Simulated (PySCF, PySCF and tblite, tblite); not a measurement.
# C₅H₉O₃S−: a path driven as pyramidal inversion, and NMR exchange

How fast is pyramidal inversion in C₅H₉O₃S− (`CS(=O)(=O)[CH-]C1COC1`), and when do the exchanging lines merge?

Computed with tblite 0.8.0 (tight binding) and PySCF 2.14.0 (DFT, with response routines of our own); each step states its level. Atoms count from 0 throughout.

### 1 The starting structure

18 atoms, charge -1, multiplicity 1; geometry from: force field or distance geometry start.

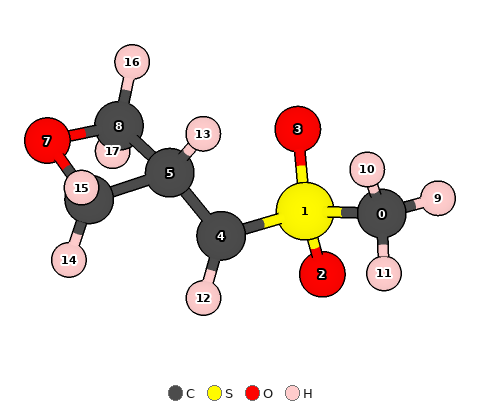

The starting geometry (carbon dark grey, sulfur yellow, oxygen red, hydrogen pink), atoms numbered.

### 2 GFN2-xTB relaxation, start minimum

What the job is given:

```
{"job": {"xc": "GFN2-xTB", "basis": "xTB", "kind": "relax"}, "charge": -1, "multiplicity": 1}
C      2.745700    -0.114700     0.345400
S      1.377900     0.936800     0.810100
O      1.796700     2.300900     0.595800
O      0.927000     0.504900     2.116400
C      0.181700     0.529100    -0.345100
C     -0.828300    -0.498400    -0.039300
C     -1.990200    -0.632800    -1.024600
O     -2.951400    -0.520600     0.054300
C     -1.912000    -0.099700     0.965300
H      3.562300     0.076700     1.035600
H      2.424100    -1.157800     0.419200
H      3.033000     0.129400    -0.673000
H      0.115500     1.147900    -1.228600
H     -0.357700    -1.465000     0.197000
H     -2.127300     0.177600    -1.749300
H     -2.059900    -1.601800    -1.515700
H     -1.930800    -0.670700     1.896200
H     -2.015000     0.964700     1.191800
```

Launch:

```
$ OMP_NUM_THREADS=1 python ens_run.py task.json out
```

One launch serves the whole session.

The log of the run:

```text
step      E/eV     max force
  0    -839.37791    4.452
  1    -839.61259    1.145
  2    -839.65484    0.491
  3    -839.67666    0.500
  4    -839.69864    0.516
  5    -839.71449    0.445
  6    -839.73037    0.498
  7    -839.74780    0.665
  8    -839.76914    0.775
  9    -839.79792    0.701
 10    -839.83171    0.499
 11    -839.85609    0.421
 12    -839.86922    0.394
 13    -839.87487    0.557
 14    -839.88397    0.249
 15    -839.89364    0.270
 16    -839.90382    0.276
 17    -839.91265    0.304
 18    -839.92005    0.216
 19    -839.92626    0.166
 20    -839.93114    0.145
 21    -839.93445    0.136
 22    -839.93765    0.133
 23    -839.94052    0.123
 24    -839.94290    0.116
 25    -839.94478    0.086
 26    -839.94636    0.093
 27    -839.94763    0.081
 28    -839.94850    0.070
 29    -839.94913    0.058
 30    -839.94972    0.055
 31    -839.95044    0.065
 32    -839.95136    0.086
 33    -839.95245    0.107
 34    -839.95364    0.109
 35    -839.95495    0.103
 36    -839.95643    0.101
 37    -839.95791    0.077
 38    -839.95914    0.108
 39    -839.96002    0.081
 40    -839.96066    0.087
 41    -839.96116    0.050
 42    -839.96162    0.048
 43    -839.96201    0.068
 44    -839.96238    0.063
 45    -839.96272    0.039
 46    -839.96300    0.037
 47    -839.96327    0.045
 48    -839.96356    0.054
 49    -839.96390    0.045
 50    -839.96431    0.053
 51    -839.96478    0.052
 52    -839.96526    0.060
 53    -839.96569    0.049
 54    -839.96600    0.035
 55    -839.96626    0.046
 56    -839.96654    0.058
 57    -839.96688    0.064
 58    -839.96727    0.059
 59    -839.96770    0.056
 60    -839.96823    0.058
 61    -839.96890    0.073
 62    -839.96963    0.068
 63    -839.97025    0.063
 64    -839.97076    0.050
 65    -839.97128    0.062
 66    -839.97187    0.071
 67    -839.97243    0.061
 68    -839.97291    0.052
 69    -839.97335    0.068
 70    -839.97378    0.079
 71    -839.97420    0.060
 72    -839.97453    0.047
 73    -839.97480    0.053
 74    -839.97513    0.058
 75    -839.97564    0.081
 76    -839.97627    0.081
 77    -839.97682    0.071
 78    -839.97721    0.040
 79    -839.97744    0.038
 80    -839.97756    0.030
 81    -839.97769    0.024
 82    -839.97777    0.021
 83    -839.97782    0.021
 84    -839.97786    0.015
 85    -839.97791    0.015
 86    -839.97795    0.014
 87    -839.97799    0.016
 88    -839.97802    0.014
 89    -839.97804    0.010
 90    -839.97807    0.013
 91    -839.97813    0.028
 92    -839.97823    0.040
 93    -839.97838    0.045
 94    -839.97857    0.032
 95    -839.97873    0.026
 96    -839.97887    0.023
 97    -839.97899    0.031
 98    -839.97912    0.029
 99    -839.97925    0.022
100    -839.97936    0.022
101    -839.97947    0.026
102    -839.97958    0.032
103    -839.97969    0.026
104    -839.97978    0.021
105    -839.97983    0.014
106    -839.97987    0.013
107    -839.97991    0.014
108    -839.97995    0.014
109    -839.97998    0.015
110    -839.98002    0.016
111    -839.98007    0.019
112    -839.98013    0.019
113    -839.98019    0.019
114    -839.98026    0.018
115    -839.98032    0.018
116    -839.98039    0.021
117    -839.98046    0.022
118    -839.98055    0.028
119    -839.98067    0.027
120    -839.98083    0.033
121    -839.98105    0.043
122    -839.98131    0.046
123    -839.98157    0.043
124    -839.98184    0.033
125    -839.98210    0.044
126    -839.98237    0.046
127    -839.98261    0.041
128    -839.98279    0.038
129    -839.98285    0.045
130    -839.98303    0.031
131    -839.98315    0.025
132    -839.98332    0.022
133    -839.98343    0.025
134    -839.98351    0.021
135    -839.98357    0.017
136    -839.98363    0.016
137    -839.98368    0.023
138    -839.98372    0.018
139    -839.98376    0.012
140    -839.98379    0.010
141    -839.98382    0.013
142    -839.98385    0.011
143    -839.98386    0.010
144    -839.98387    0.008
145    -839.98388    0.006
146    -839.98389    0.005
147    -839.98389    0.004
148    -839.98389    0.004
149    -839.98389    0.004
150    -839.98390    0.005
151    -839.98390    0.004
152    -839.98390    0.004
153    -839.98390    0.005
154    -839.98391    0.006
155    -839.98391    0.006
156    -839.98392    0.005
157    -839.98392    0.006
158    -839.98393    0.006
159    -839.98394    0.006
160    -839.98394    0.005
161    -839.98395    0.007
162    -839.98396    0.009
163    -839.98397    0.007
164    -839.98398    0.012
165    -839.98399    0.010
166    -839.98401    0.012
167    -839.98403    0.009
168    -839.98405    0.007
169    -839.98406    0.006
170    -839.98407    0.007
171    -839.98407    0.007
172    -839.98408    0.006
173    -839.98408    0.005
174    -839.98409    0.003
175    -839.98409    0.004
176    -839.98409    0.002
```

Gain 0.606 eV; displacement 0.48 Å root mean square.

### 3 Relaxed scan, inversion

What the job is given:

```
{"job": {"xc": "GFN2-xTB", "basis": "xTB", "coordinate": [["t", [12, 1, 5, 4], 0.3333333333333333], ["t", [1, 5, 12, 4], 0.3333333333333333], ["t", [5, 12, 1, 4], 0.3333333333333333]], "kind": "drive"}, "charge": -1, "multiplicity": 1}
C      2.804111    -0.158038     0.079842
S      1.416601     0.799873     0.855759
O      1.958375     2.158893     0.949435
O      1.225566     0.101842     2.135725
C      0.161328     0.646209    -0.317183
C     -0.864563    -0.329052     0.127060
C     -1.808759    -0.904585    -0.951084
O     -2.969069    -0.565062    -0.187224
C     -2.191566     0.118355     0.805734
H      3.654742    -0.147794     0.750081
H      2.449711    -1.168026    -0.080381
H      3.041178     0.321528    -0.860314
H     -0.225597     1.644650    -0.502568
H     -0.372236    -1.112350     0.705530
H     -1.779286    -0.358541    -1.900509
H     -1.751338    -1.981327    -1.147733
H     -2.389475    -0.259278     1.813047
H     -2.368480     1.199020     0.776591
```

The log of the run:

```text
point  coordinate     E/eV
  0     25.800     -839.95947
  1     17.300     -839.92531
  2      8.600     -839.89878
  3     -0.300     -839.90821
  4     -9.000     -839.94280
  5    -17.700     -840.00607
  6    -25.800     -840.06148
  7    -33.600     -840.09825
```

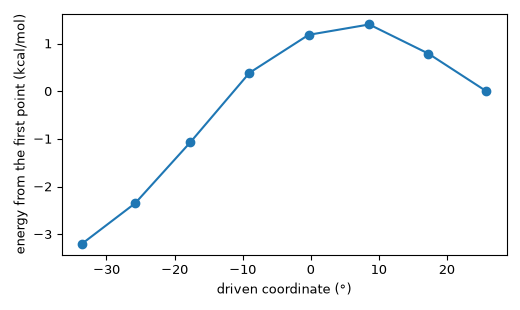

Energy along the scan.

### 4 Nudged elastic band, leg 1

Changed since step 3:

```diff
@@ -1,2 +1,2 @@
-{"job": {"xc": "GFN2-xTB", "basis": "xTB", "coordinate": [["t", [12, 1, 5, 4], 0.3333333333333333], ["t", [1, 5, 12, 4], 0.3333333333333333], ["t", [5, 12, 1, 4], 0.3333333333333333]], "kind": "drive"}, "charge": -1, "multiplicity": 1}
+{"job": {"xc": "GFN2-xTB", "basis": "xTB", "kind": "neb"}, "charge": -1, "multiplicity": 1}
 C      2.804111    -0.158038     0.079842
```

The log of the run:

```text
image   E - E0 / eV
  0       0.0000
  1       0.0065
  2       0.0776
  3      -0.0326
  4      -0.0786
  5      -0.1051
  6      -0.1154
```

Hardware: 1 thread of Arm Neoverse N1, shared host.

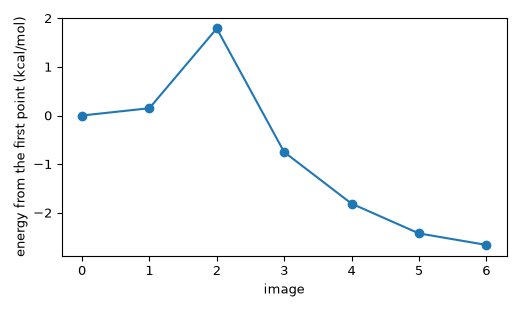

Energy along the band.

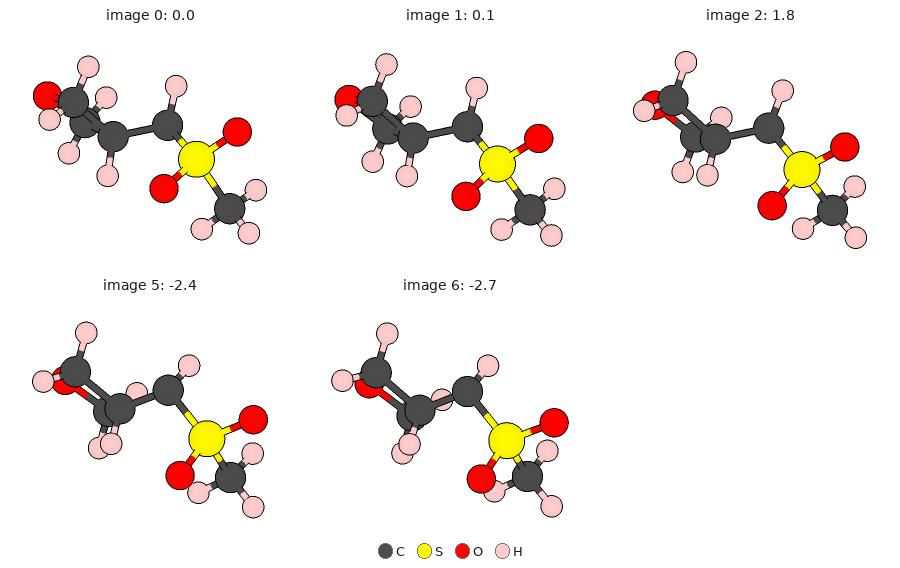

Images along the band, with energies in kcal/mol.

### 5 Saddle search, leg 1

What the job is given:

```
{"job": {"xc": "GFN2-xTB", "basis": "xTB", "kind": "saddle"}, "charge": -1, "multiplicity": 1}
C      2.688371    -0.190211    -0.322805
S      1.518259     0.746707     0.787363
O      2.180370     2.046109     0.934816
O      1.476203    -0.104094     1.983301
C      0.085108     0.821216    -0.095422
C     -0.930559    -0.190034     0.198550
C     -1.532080    -0.965402    -1.011996
O     -2.867856    -0.692116    -0.579950
C     -2.424088     0.158190     0.483581
H      3.656404    -0.260479     0.158326
H      2.266037    -1.174306    -0.483939
H      2.760310     0.352408    -1.256980
H     -0.168976     1.803483    -0.437072
H     -0.525151    -0.866114     0.953573
H     -1.317428    -0.489950    -1.975915
H     -1.329973    -2.039686    -1.079327
H     -2.838103    -0.158521     1.447440
H     -2.696849     1.202800     0.296457
```

The log of the run:

```text
step      E/eV     max force
  0    -839.90650   0.0968
  1    -839.89876   0.3146
  2    -839.90367   0.1099
  3    -839.90190   0.0887
  4    -839.90100   0.1878
  5    -839.90147   0.0399
  6    -839.90175   0.0406
  7    -839.90206   0.0260
  8    -839.90209   0.0035
lowest wavenumbers (cm-1): -352.5 59.7 80.4 100.3 133.1 165.5
```

Hardware: 1 thread of Arm Neoverse N1, shared host.

Point group C1; 1 imaginary mode, 352i cm⁻¹, carried by C4, H12. Steps downhill from it reached both ends.

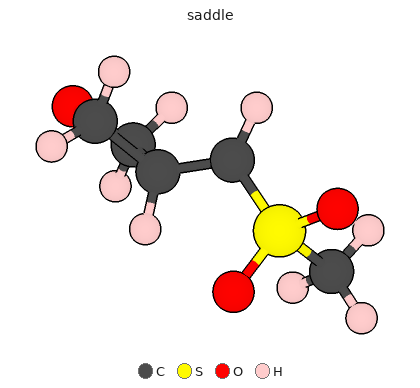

The saddle point.

### 6 Shieldings, start: PBE0/pcSseg-1

What the job is given:

```
{"job": {"kind": "nmr", "xc": "PBE0", "basis": "pcSseg-1", "pop": false}, "charge": -1, "multiplicity": 1}
C      2.804111    -0.158038     0.079842
S      1.416601     0.799873     0.855759
O      1.958375     2.158893     0.949435
O      1.225566     0.101842     2.135725
C      0.161328     0.646209    -0.317183
C     -0.864563    -0.329052     0.127060
C     -1.808759    -0.904585    -0.951084
O     -2.969069    -0.565062    -0.187224
C     -2.191566     0.118355     0.805734
H      3.654742    -0.147794     0.750081
H      2.449711    -1.168026    -0.080381
H      3.041178     0.321528    -0.860314
H     -0.225597     1.644650    -0.502568
H     -0.372236    -1.112350     0.705530
H     -1.779286    -0.358541    -1.900509
H     -1.751338    -1.981327    -1.147733
H     -2.389475    -0.259278     1.813047
H     -2.368480     1.199020     0.776591
```

The log of the run:

```text
coarse grid: 15896 points
cycle   1  E = -818.6583253746  dE =  1.854e+00  |g| = 1.248e+00  |ddm| = 4.014e+00
cycle   2  E = -818.1872746812  dE =  4.711e-01  |g| = 2.047e+00  |ddm| = 3.192e+00
cycle   3  E = -818.9354699311  dE = -7.482e-01  |g| = 2.579e-01  |ddm| = 2.201e+00
cycle   4  E = -818.9504904949  dE = -1.502e-02  |g| = 8.180e-02  |ddm| = 4.077e-01
cycle   5  E = -818.9518990497  dE = -1.409e-03  |g| = 2.776e-02  |ddm| = 1.078e-01
cycle   6  E = -818.9520684456  dE = -1.694e-04  |g| = 6.137e-03  |ddm| = 3.180e-02
cycle   7  E = -818.9520743320  dE = -5.886e-06  |g| = 2.921e-03  |ddm| = 6.981e-03
final grid: 149760 points
cycle   8  E = -819.0409120581  dE = -1.590e-05  |g| = 1.754e-02  |ddm| = 3.454e-02
cycle   9  E = -819.0408063500  dE =  1.057e-04  |g| = 2.904e-02  |ddm| = 4.008e-02
cycle  10  E = -819.0409714427  dE = -1.651e-04  |g| = 2.578e-03  |ddm| = 2.671e-02
cycle  11  E = -819.0409727207  dE = -1.278e-06  |g| = 3.766e-04  |ddm| = 2.380e-03
cycle  12  E = -819.0409727417  dE = -2.092e-08  |g| = 1.942e-04  |ddm| = 4.564e-04
cycle  13  E = -819.0409727483  dE = -6.626e-09  |g| = 4.854e-05  |ddm| = 1.938e-04
cycle  14  E = -819.0409727487  dE = -3.897e-10  |g| = 2.206e-05  |ddm| = 5.761e-05
converged SCF energy = -819.0409727487

GIAO shielding tensors (ppm)
atom      isotropic    diamagn.    paramagn.     s11        s22        s33       span
  0 C      127.899     253.899    -126.000     91.766    112.104    179.829     88.063
  1 S      151.645    1049.195    -897.550     43.921    196.790    214.224    170.303
  2 O      127.942     399.593    -271.651    106.152    116.075    161.599     55.448
  3 O      108.101     405.552    -297.451     64.351     96.758    163.194     98.843
  4 C      126.416     257.035    -130.619     88.752    107.031    183.466     94.714
  5 C      144.188     240.324     -96.136    113.329    150.810    168.426     55.096
  6 C       99.311     250.498    -151.187     62.807     82.382    152.746     89.939
  7 O      333.087     401.017     -67.930    277.685    353.890    367.686     90.002
  8 C       93.828     252.503    -158.675     56.407     80.992    144.085     87.678
  9 H       29.723      29.075       0.647     26.807     27.638     34.724      7.917
 10 H       29.705      32.597      -2.892     27.528     28.487     33.102      5.574
 11 H       29.730      31.052      -1.321     27.432     28.277     33.482      6.051
 12 H       29.592      34.899      -5.307     25.362     30.287     33.126      7.764
 13 H       27.923      32.557      -4.634     24.581     28.620     30.568      5.988
 14 H       27.547      31.749      -4.202     24.456     27.920     30.266      5.810
 15 H       27.047      31.308      -4.261     24.402     26.305     30.434      6.032
 16 H       26.765      31.691      -4.926     23.951     27.000     29.345      5.394
 17 H       27.753      32.544      -4.791     24.259     28.182     30.818      6.559
```

Run time: 56 s. Hardware: 1 thread of Arm Neoverse N1, shared host; peak memory 0.93 GiB.

This run: HOMO -0.75 eV, LUMO 5.14 eV.

### 7 Shieldings, saddle of leg 1: PBE0/pcSseg-1

What the job is given:

```
{"job": {"kind": "nmr", "xc": "PBE0", "basis": "pcSseg-1", "pop": false}, "charge": -1, "multiplicity": 1}
C      2.731781    -0.169266    -0.306072
S      1.509460     0.743386     0.778420
O      2.144502     2.053965     0.936006
O      1.458151    -0.109275     1.969164
C      0.057394     0.824926    -0.042273
C     -0.935709    -0.212404     0.185091
C     -1.581697    -0.964287    -1.024134
O     -2.899970    -0.672235    -0.552492
C     -2.414805     0.158812     0.507736
H      3.671857    -0.246456     0.225729
H      2.321892    -1.150870    -0.508810
H      2.852553     0.396148    -1.221476
H     -0.129254     1.727755    -0.580541
H     -0.522483    -0.907124     0.917117
H     -1.391121    -0.492923    -1.995041
H     -1.407056    -2.043404    -1.100321
H     -2.809405    -0.149312     1.481114
H     -2.656089     1.212565     0.330781
```

The log of the run:

```text
coarse grid: 15896 points
cycle   1  E = -818.6616688959  dE =  1.914e+00  |g| = 1.249e+00  |ddm| = 4.058e+00
cycle   2  E = -818.2030136915  dE =  4.587e-01  |g| = 2.030e+00  |ddm| = 3.301e+00
cycle   3  E = -818.9402073166  dE = -7.372e-01  |g| = 2.524e-01  |ddm| = 2.314e+00
cycle   4  E = -818.9545031886  dE = -1.430e-02  |g| = 7.583e-02  |ddm| = 3.867e-01
cycle   5  E = -818.9556849095  dE = -1.182e-03  |g| = 2.647e-02  |ddm| = 9.751e-02
cycle   6  E = -818.9558384861  dE = -1.536e-04  |g| = 5.302e-03  |ddm| = 2.991e-02
cycle   7  E = -818.9558437574  dE = -5.271e-06  |g| = 1.660e-03  |ddm| = 5.602e-03
final grid: 149760 points
cycle   8  E = -819.0449913140  dE = -1.932e-05  |g| = 1.682e-02  |ddm| = 3.396e-02
cycle   9  E = -819.0449031776  dE =  8.814e-05  |g| = 2.705e-02  |ddm| = 3.722e-02
cycle  10  E = -819.0450460491  dE = -1.429e-04  |g| = 2.382e-03  |ddm| = 2.487e-02
cycle  11  E = -819.0450471321  dE = -1.083e-06  |g| = 3.452e-04  |ddm| = 2.243e-03
cycle  12  E = -819.0450471506  dE = -1.851e-08  |g| = 1.697e-04  |ddm| = 4.025e-04
cycle  13  E = -819.0450471557  dE = -5.122e-09  |g| = 4.530e-05  |ddm| = 1.749e-04
cycle  14  E = -819.0450471561  dE = -3.881e-10  |g| = 1.619e-05  |ddm| = 5.977e-05
converged SCF energy = -819.0450471561

GIAO shielding tensors (ppm)
atom      isotropic    diamagn.    paramagn.     s11        s22        s33       span
  0 C      127.856     254.541    -126.686     96.172    105.744    181.651     85.479
  1 S      182.000    1048.944    -866.945     60.707    235.351    249.941    189.234
  2 O      123.490     399.867    -276.377     92.390    124.824    153.256     60.866
  3 O      125.264     405.127    -279.863     88.072    104.350    183.370     95.298
  4 C      139.015     260.209    -121.194    108.880    113.804    194.362     85.482
  5 C      145.463     237.623     -92.160    110.657    153.832    171.901     61.245
  6 C       94.740     251.678    -156.937     55.832     80.822    147.567     91.736
  7 O      332.554     400.742     -68.188    278.229    351.520    367.913     89.684
  8 C       96.225     252.037    -155.811     56.227     81.172    151.278     95.051
  9 H       29.364      29.332       0.032     26.279     27.276     34.536      8.256
 10 H       30.039      32.939      -2.901     28.189     28.828     33.099      4.910
 11 H       29.943      31.640      -1.698     27.938     28.564     33.326      5.389
 12 H       29.550      35.495      -5.945     25.032     30.621     32.996      7.964
 13 H       27.479      31.506      -4.027     23.440     28.261     30.737      7.296
 14 H       27.704      32.389      -4.685     24.487     27.921     30.705      6.218
 15 H       26.904      31.882      -4.978     24.182     26.737     29.794      5.612
 16 H       26.854      31.180      -4.325     24.158     26.391     30.013      5.855
 17 H       27.533      32.055      -4.522     24.253     28.023     30.323      6.070
```

Wall time 69 s (1 thread of Arm Neoverse N1, shared host); peak memory 0.94 GiB.

In short: HOMO -0.58 eV, LUMO 5.09 eV.

The fields below are evaluated on a grid from the run's orbitals.

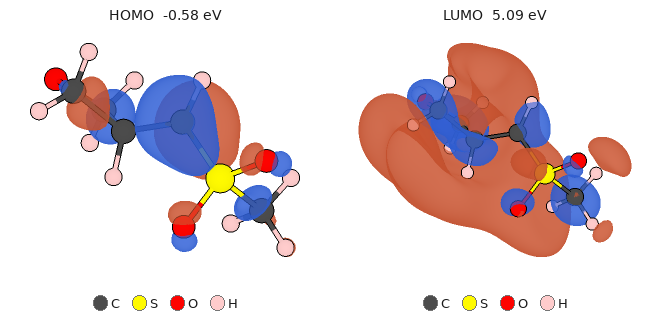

Frontier orbitals at PBE0/pcSseg-1; each surface holds 70 % of the orbital's density, blue and red mark the sign.

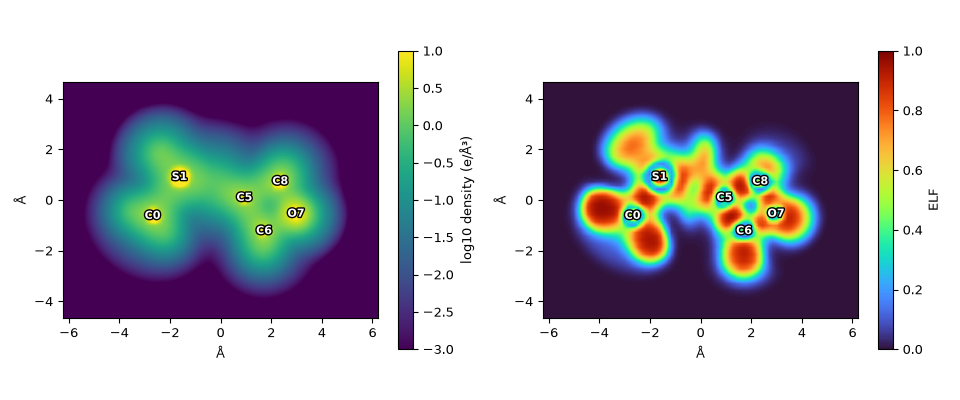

Density (left) and ELF (right) in a plane through or near 6 of the atoms.

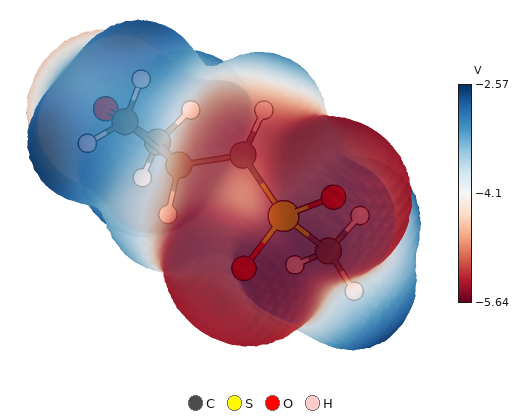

The potential that a unit positive charge feels on the 0.002 e/bohr³ surface, from -5.64 V near O2 to -2.57 V near H15.

[end of part 1 of 2]
